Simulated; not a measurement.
```yaml
crystal:
  lattice:
    - [4.44129, 0.00000, 0.00000]
    - [0.00000, 4.44129, 0.00000]
    - [0.00000, 0.00000, 12.51543]
  atoms:
    - { symbol: Cd, position: [0.00000, 0.00000, 0.75139] }
    - { symbol: Cd, position: [0.50000, 0.50000, 0.00000] }
    - { symbol: Cd, position: [0.00000, 0.00000, 0.24861] }
    - { symbol: Hg, position: [0.50000, 0.50000, 0.50000] }
    - { symbol: Se, position: [0.50000, 0.00000, 0.87570] }
    - { symbol: Se, position: [0.00000, 0.50000, 0.12430] }
    - { symbol: Se, position: [0.50000, 0.00000, 0.37265] }
    - { symbol: Se, position: [0.00000, 0.50000, 0.62735] }
```

Space group P-4m2; a structure generated by program, which may or may not match a known phase; changed on purpose from its base cell (volume × 1.03, shape and atoms relaxed).

All numbers below come from an electronic-structure code, DFT PBE, scalar-relativistic, plane waves, PAW.

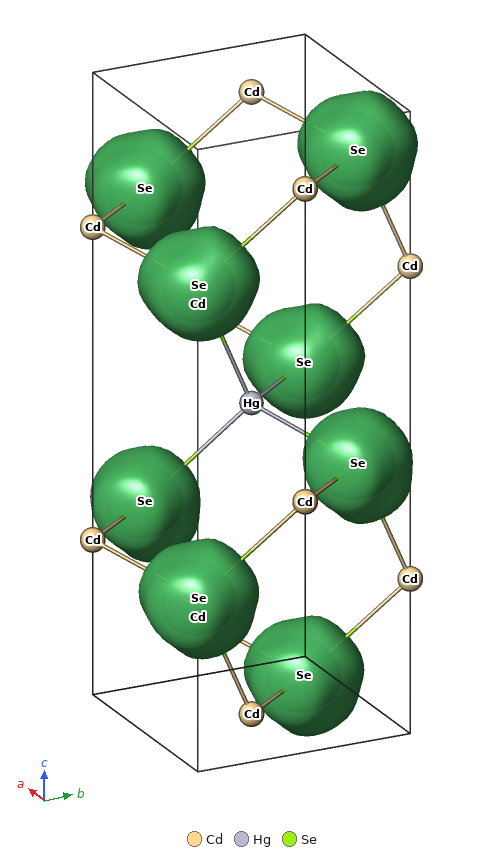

Cd$_{3}$HgSe$_{4}$. Isosurface of the ELF at 0.75 (green), seen at an oblique angle. Core shells and regions of very low density are left out. Sticks mark near contacts.

> Identify the bonds, lone pairs and shells in this picture.

The surface consists of four regions wrapped around Se (the valence shell of each), counted in one cell of 8 atoms. Regions shared between cells count once.

Values along some short contacts:
Cd–Se (2.71 Å): the ELF is about 0.40 at the midpoint and 0.15 at its lowest between the atoms. Hg–Se (2.73 Å): the ELF is about 0.35 at the midpoint and 0.20 at its lowest between the atoms.

Run time: the PBE fixed-volume relaxation behind this (8 atoms in its input) took 58 s (wall time) on 4 threads of Intel Xeon Platinum 8259CL (Skylake/Cascade Lake), with a peak memory of 1.2 GiB. The command was `dft run input.yaml --threads 4 --pin off --max-ram 8192MiB --backend cpu --events-out ev --progress --plain --runs-dir out`. The host was shared, so the time is rough. The program was a development build.
